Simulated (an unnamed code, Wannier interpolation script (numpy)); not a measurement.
# 1T TiSSe monolayer: spin Hall conductivity from Wannier functions, part 2 of 2

Wanted: a Wannier model of 1T TiSSe monolayer with spin–orbit coupling and its spin Hall conductivity.

unnamed code; PBE, plane waves, spinors with spin–orbit coupling; Wannier interpolation.

So far. Step 5 (Topological invariants): The lowest 34 bands and the next ones touch, or come too close for this mesh to tell, so no index of the whole zone is read. Step 6 (Wannier functions): The run wrote the overlaps, projections and energies for the next step.

## Step 7: Sums over the zone

Level of this step: Wannier interpolation of PBE plane-wave DFT on spinors with spin-orbit coupling, norm-conserving fully relativistic potentials; rigid bands, intrinsic parts (Wannier interpolation script (numpy)).

Now the model is summed over the zone. Several meshes show the convergence; the finer ones use the symmetry of the state to skip equivalent points.

A script picks the subspace from the projections, lowers the spread by a short descent, and takes spin and orbital operators from the orthonormalised projections. Pairs of states closer than 0.02 eV are damped in the spin and orbital sums (the key broadening serves the optics alone). Meshes are rounded to multiples of the Wannier mesh, and the results are averaged over the point group, which imposes its zeros and equalities. The tops of the windows are set anew from the energies on the Wannier mesh. The cell holds 16.1 Å along the normal, vacuum included. Logs give S/cm of that cell; tables and results give the sheet's conductance, and components with a current or field along the normal have no meaning.

File berry.in:

```
seed = w
model = projections
fermi_energy = -0.15476
temperature = 100
threads = 4
electrons = 16
meshes = 55 55 1  115 115 1  175 175 1
reduce_mesh = true
outer_window = -14.01 11.84
frozen_window = -14.01 2.85
subspace_iterations = 15
spread_steps = 150
start = atomic
broadening = 0.2
plane = -0.5 -0.5 -0.0  1 0 0  0 1 0
plane_points = 61
node_window = 0.2
node_mesh = 14
bands_file = bands.tsv
path = 0 0 0  0.5 -0 0  0.33333333 0.33333333 -0  0 0 0
check_window = 1.5
```

Command:

```console
python berry.py berry.in
```

Log:

```text
Wannier interpolation of Berry-phase quantities

 bands 70, functions 28, k-points 25 (5 5 1), neighbours 8
 states in the outer window: 50 to 50; frozen: 22 to 24
 subspace: Omega_I = 34.0007 A^2 after 15 iterations; least singular value of the projections 2.59e-01; spread descent 150 steps; share on the trial orbitals 0.9797
 total spread 40.2797 A^2
   n      centre (A)                     spread (A^2)
   1   -0.0001   -0.0008    7.6941     4.0260
   2   -0.0001   -0.0008    7.6941     4.0260
   3   -0.0001   -0.0014    8.1888     1.1420
   4   -0.0001   -0.0014    8.1888     1.1420
   5    0.0000   -0.0090    8.1527     1.0389
   6    0.0000   -0.0090    8.1527     1.0389
[...]
sums are averaged over 12 operations of the point group (6 with time reversal)
 Fermi level of the model for 16 electrons at 100 K: -0.1178 eV (+37 meV from the typed one)

 bands on the path within 1.5 eV of the Fermi level: miss against the run's own, r.m.s. 6.7 meV, largest 29 meV (642 levels)
 model ready after 3 s

 anomalous Hall conductivity at the Fermi level (S/cm)
   mesh            T = 0: yz          zx          xy    |  T: yz          zx          xy       seconds   points summed
   55   55    1          0.0         0.0         0.0  |         0.0         0.0         0.0       1.0      3025
  115  115    1          0.0         0.0         0.0  |         0.0         0.0         0.0       0.5      1400
  175  175    1          0.0         0.0         0.0  |         0.0         0.0         0.0       1.0      3000
 mesh 55 55 1: spin Hall z:xy x:yz y:zx      26.8       1.1       1.5; orbital    -272.8      -6.5    -392.0; Nernst   0.000   0.000   0.000
 mesh 115 115 1: spin Hall z:xy x:yz y:zx      29.5       1.1       1.4; orbital    -273.9      -6.6    -394.6; Nernst   0.000   0.000   0.000
 mesh 175 175 1: spin Hall z:xy x:yz y:zx      33.7       1.1       1.4; orbital    -274.4      -6.6    -393.1; Nernst   0.000   0.000   0.000
 largest part removed by the averaging on the shifted mesh 55 55 1 (noise of model and mesh): ahc 2, shc 8, ohc 26

 at the Fermi level, T = 100 K: states below 15.999, density of states 1.256 /eV a cell
[...]
plasma energies xx yy zz (eV):    1.254    1.254    0.000
[...]
spin Hall conductivity ((hbar/e) S/cm); rows current, columns field
   x         0.0        0.0        0.0
             0.0        0.0        1.1
             0.0       -1.4        0.0
   y         0.0        0.0       -1.1
             0.0        0.0        0.0
             1.4        0.0        0.0
   z         0.0       33.7        0.0
           -33.7        0.0        0.0
             0.0        0.0        0.0
 orbital (atom-centred) Hall conductivity ((hbar/e) S/cm); rows current, columns field
   x      -220.7        0.0        0.0
             0.0      220.7       -6.6
             0.0      393.1        0.0
   y         0.0      220.7        6.6
           220.7        0.0        0.0
          -393.1        0.0        0.0
   z         0.0     -274.4        0.0
           274.4        0.0        0.0
             0.0        0.0        0.0
 Berry curvature dipole D_ab:   0.0000   0.0012   0.0000  -0.0012   0.0000   0.0000   0.0000   0.0000   0.0000

[...]
curvature map on 61 x 61 points: largest |Omega| x y z (A^2)        2.1        1.9       38.8

 touching points of neighbouring bands within 0.2 eV: 3 found (0 s; the search isn't exhaustive)
    k (fractional)              lower band  E-EF (eV)  Chern number
   0.0000   0.4990   0.0000       17      -0.023 line or unresolved
   0.4991   0.0000   0.0000       17      -0.028 line or unresolved
   0.0000   0.0000   0.0000       13       0.171 line or unresolved

 done after 8 s
```

Run time: 8 s. Hardware: 4 threads of Arm Neoverse V2, shared host; peak memory 0.14 GiB.

Counting electrons on the dense mesh moves the Fermi energy by +37 meV from the typed one; the mesh and smearing of the self-consistent run and the miss of the model all enter. All sums of the script use the moved value.

The model follows the run's bands within 1.5 eV of the Fermi energy to 6.7 meV r.m.s. and 29 meV at worst, inside the 50 and 400 meV that were set as limits.

Wannier model against the run's bands. The electronic bands at the labelled points (eV, zero at the Fermi level of the self-consistent run; # counts the bands kept):

```csv
point,#9,#10,#11,#12,#13,#14,#15,#16
Γ,0.21,0.21,0.40,0.40,0.41,0.41,0.44,0.44
M,-2.04,-2.04,-1.17,-1.17,0.01,0.01,1.37,1.37
K,-2.49,-2.45,-2.33,-2.33,1.06,1.07,1.36,1.39
Γ,0.21,0.21,0.40,0.40,0.41,0.41,0.44,0.44
```

The same for DFT:

```csv
point,#9,#10,#11,#12,#13,#14,#15,#16
Γ,0.21,0.21,0.40,0.40,0.41,0.41,0.44,0.44
M,-2.01,-2.01,-1.16,-1.16,0.01,0.01,1.37,1.37
K,-2.50,-2.46,-2.32,-2.32,1.07,1.07,1.35,1.38
Γ,0.21,0.21,0.40,0.40,0.41,0.41,0.44,0.44
```

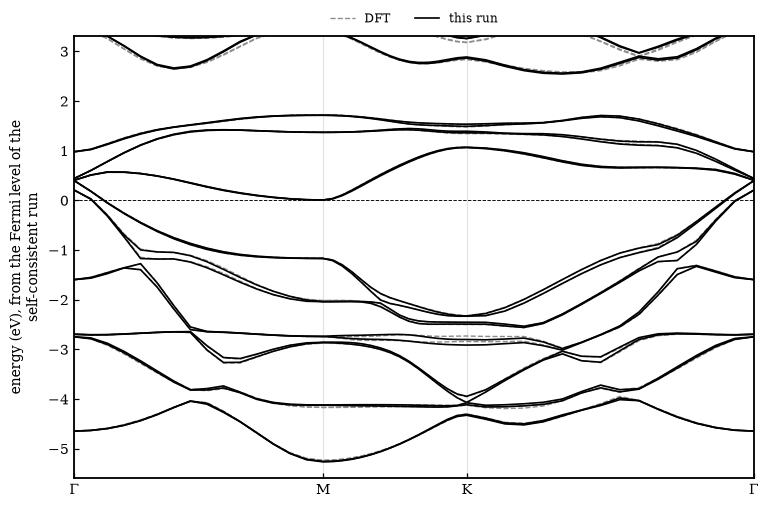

Electronic bands along the path; dashed: DFT.

On the meshes from coarse to fine the spin Hall component z:xy at 100 K reads 0.112, 0.123 and 0.140 (hbar/e) e²/h. The last step changes it by about 12 %, so the sum is not converged.

T = 100 K, mesh [175, 175, 1]. The spin Hall conductivity, z:xy by shift of the Fermi energy, zero at the neutral filling:

```csv
shift of the Fermi energy (eV),"spin Hall conductivity, z:xy ((hbar/e) e²/h)"
-1.4,-0.123
-1.2,0.293
-1.0,0.412
-0.8,0.333
-0.6,0.307
-0.4,0.262
-0.2,0.234
0.0,0.140
0.2,-0.227
0.4,-0.513
0.6,1.15
0.8,0.399
1.0,0.013
1.2,-0.0910
1.4,-0.140
```

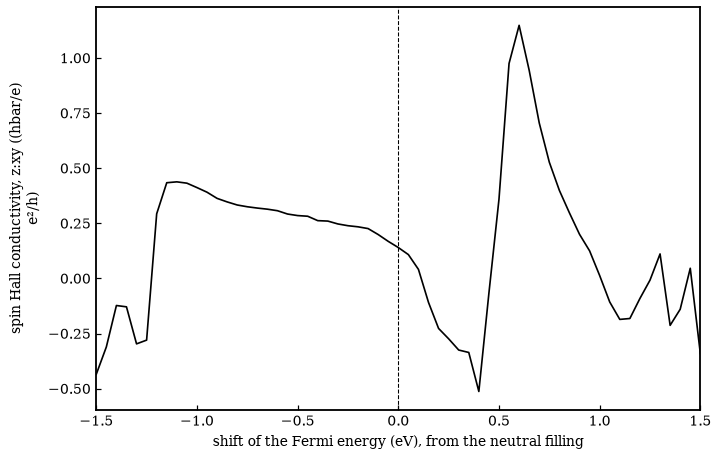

Spin Hall conductivity, z:xy, plotted against shift of the Fermi energy.

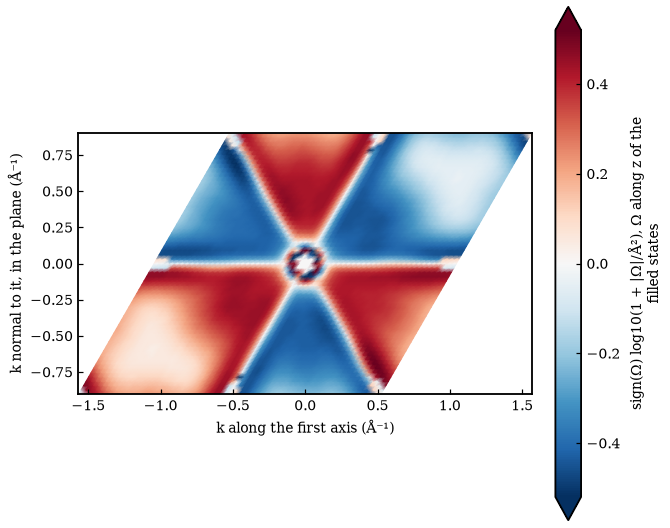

Sign(Ω) log10(1 + |Ω|/Å²), Ω along z of the filled states over k along [1.0, 0.0, 0.0] and k along [0.0, 1.0, 0.0].

## Step 8: Results

- spin Hall conductivity z:xy (spin:current,field) at 100 K: 0.14 (hbar/e) e²/h
- Wannier functions: 28, miss along the path 6.7 meV r.m.s. near the Fermi energy

**Reading.** The spin Hall conductivity z:xy is 0.14 (hbar/e) e²/h. Within ±1.0 eV this spin Hall component is largest in size, about 1.1, with the Fermi energy shifted by 0.60 eV, and it changes sign in that range; away from zero shift the mesh wasn't checked. In doubt: the spin Hall value (not converged in the mesh). The curvature on the map reaches about 39 Å². Only the intrinsic part is computed; wherever there are carriers, scattering adds side-jump and skew parts of either sign.

[Logs and program files are shortened in this print: banners, set-up blocks, solver, clock and traceback lines can be left out without a mark of their own.]

[Logs are printed without paths, hosts, clocks, repeated set-up lines and the standing remarks that a program may print on its own settings, such as how far it seeks lower states.]

[Hosts, paths, dates, database ids (printed as entryN), source tags and the programs' standing remarks are cut or masked in the printed files.]

[Where a cell is said to come from a database of computed structures, the database is the Materials Project.]

[Lattice constants of own cells that a recipe calls measured were typed without a cited source.]
